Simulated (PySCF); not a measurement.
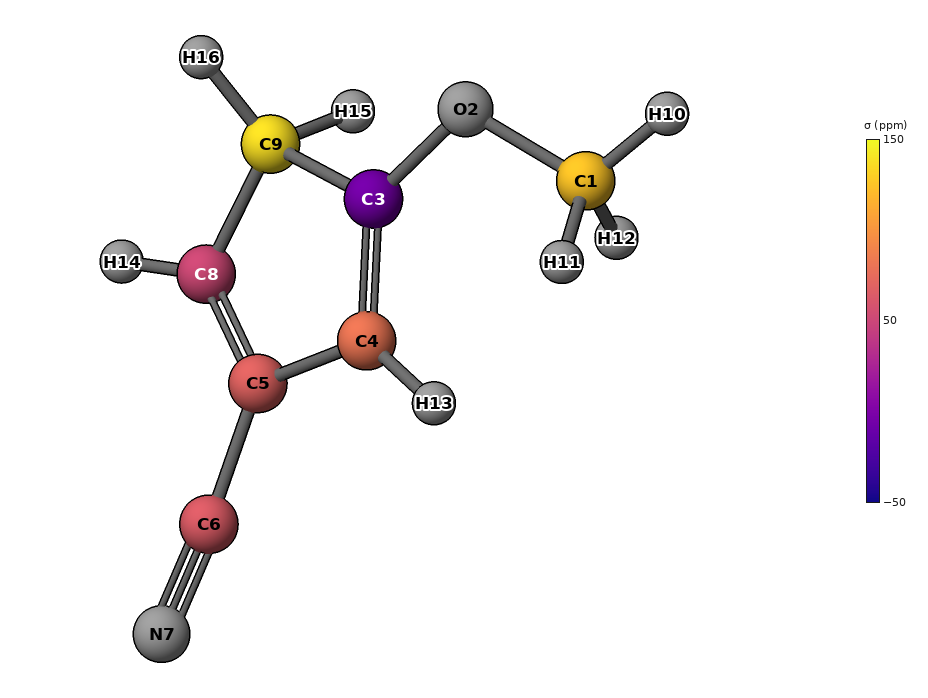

Atoms are coloured by their isotropic NMR shieldings (C only, the others grey). Geometry: a frame of a GFN2-xTB molecular-dynamics simulation, not a minimum. Method: GIAO PBE0/pcSseg-1 NMR shielding, non-relativistic, gas phase (PySCF 2.14.0).

### Which C atom is the most shielded (lowest chemical shift)?

C9 (138.1 ppm).

### Which C atom is the least shielded (highest chemical shift)?

C3 (−4.0 ppm).

### How wide is the range of C shifts?

142.1 ppm.

List the isotropic NMR shieldings of the C atoms.

| atom | σ (ppm) |
| --- | --- |
| C1 | 125.0 |
| C3 | −4.0 |
| C4 | 81.5 |
| C5 | 70.3 |
| C6 | 65.1 |
| C8 | 52.1 |
| C9 | 138.1 |

The PBE0/pcSseg-1 NMR shielding run behind this (16 atoms in its input) took 70 s of wall time on one thread (processor not recorded).
